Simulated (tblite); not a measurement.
## Run report: C4H5F, single-point calculation

System: C4H5F, SMILES C#CCCF.
Method: GFN2-xTB, U-SCC (tblite 0.8.0).

The geometry comes from this level: PBE0-D4/def2-TZVP.

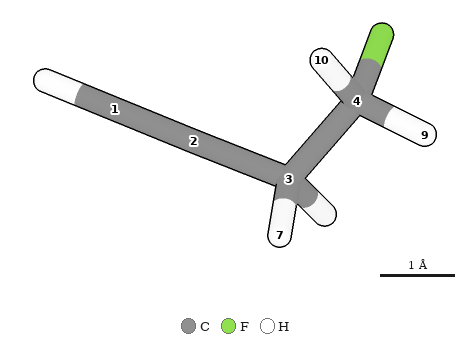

*The structure as given in the input (stick view, seen at a tilt; atoms are numbered from 1 in the order of the input).*

Bond lengths as drawn: C–C 1.20 to 1.52 Å, C–F 1.38 Å and C–H 1.06 to 1.10 Å.

Results in brief:

| quantity | value |
| --- | --- |
| outcome | converged |
| total energy | −15.767282 hartree |
| largest force | 0.577 eV/Å |
| dipole moment | 2.46 D |
| hardware | 1 thread of Arm Neoverse V1, 24 GiB of memory available, shared host |
| peak memory | 0.11 GiB |

Remarks:

Settings chosen away from the usual ones: spinpol.

Input (job.py):
```python
import json
import numpy as np
from ase import Atoms
from ase.units import Bohr
from tblite.ase import TBLite
from ase.units import kcal, mol as mol_
from ase.units import Debye

system = Atoms(["C", "C", "C", "C", "F", "H", "H", "H", "H", "H"], positions=Bohr * np.array([
    [-3.895859, 1.535402, -1.047475],
    [-2.166382, 0.291585, -0.272876],
    [-0.049889, -1.179945, 0.667640],
    [2.493872, 0.055936, 0.204090],
    [3.002019, 0.153257, -2.347607],
    [-5.431073, 2.632011, -1.743650],
    [-0.258137, -1.469451, 2.707789],
    [-0.052345, -3.055498, -0.205224],
    [3.990913, -1.047286, 1.107568],
    [2.523729, 1.987614, 0.935792],
]))
start = system.get_positions()

system.calc = TBLite(method="GFN2-xTB", spin_polarization=1.0)
print(f"Energy: {system.get_potential_energy() / (kcal / mol_):.6f} kcal/mol")
print(f"Dipole: {np.linalg.norm(system.get_dipole_moment()) / Debye:.4f} D")
for a, q in zip(system, system.get_charges()):
    print(f"{a.symbol}{a.index + 1} {q:+.4f}")
json.dump(dict(energy=system.get_potential_energy(), forces=system.get_forces().tolist(), dipole=system.get_dipole_moment().tolist(), charges=system.get_charges().tolist(),
               symbols=system.get_chemical_symbols(), start=start.tolist(), final=system.positions.tolist()), open("results.json", "w"))
```

Launched with:
```bash
python job.py
```

Log:
```
------------------------------------------------------------
  cycle        total energy    energy error   density error
------------------------------------------------------------
      1     -15.72789395508  -1.5969831E+01   1.6176945E-01
      2     -15.75930543108  -3.1411476E-02   9.2558151E-02
      3     -15.72195719587   3.7348235E-02   5.1343431E-02
      4     -15.76096527420  -3.9008078E-02   2.0650350E-02
      5     -15.76724638472  -6.2811105E-03   4.8403042E-03
      6     -15.76727990896  -3.3524245E-05   7.8688616E-04
      7     -15.76728233936  -2.4303999E-06   3.5774512E-04
      8     -15.76728249942  -1.6005750E-07   8.5614223E-05
      9     -15.76728251224  -1.2816368E-08   2.6115431E-05
     10     -15.76728251261  -3.7245229E-10   7.1379623E-06
------------------------------------------------------------

 total:                                   0.004 sec
Energy: -9894.119154 kcal/mol
Dipole: 2.4615 D
C1 -0.1037
C2 -0.0191
C3 -0.0452
C4 +0.1159
F5 -0.2536
H6 +0.0790
H7 +0.0569
H8 +0.0703
H9 +0.0471
H10 +0.0523
```

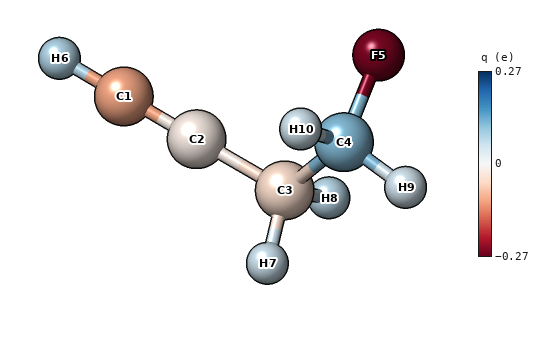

*Mulliken charges, as the colour of each atom (ball-and-stick view, seen at a tilt; atoms are numbered from 1 in the order of the input).*

By element: C −0.10 to +0.12, F −0.25 and H +0.05 to +0.08 e.

Cost: the tblite run behind this (10 atoms in its input) took 0.18 s of wall time on one thread of Arm Neoverse V1. The machine was shared with other jobs, which can slow a run.
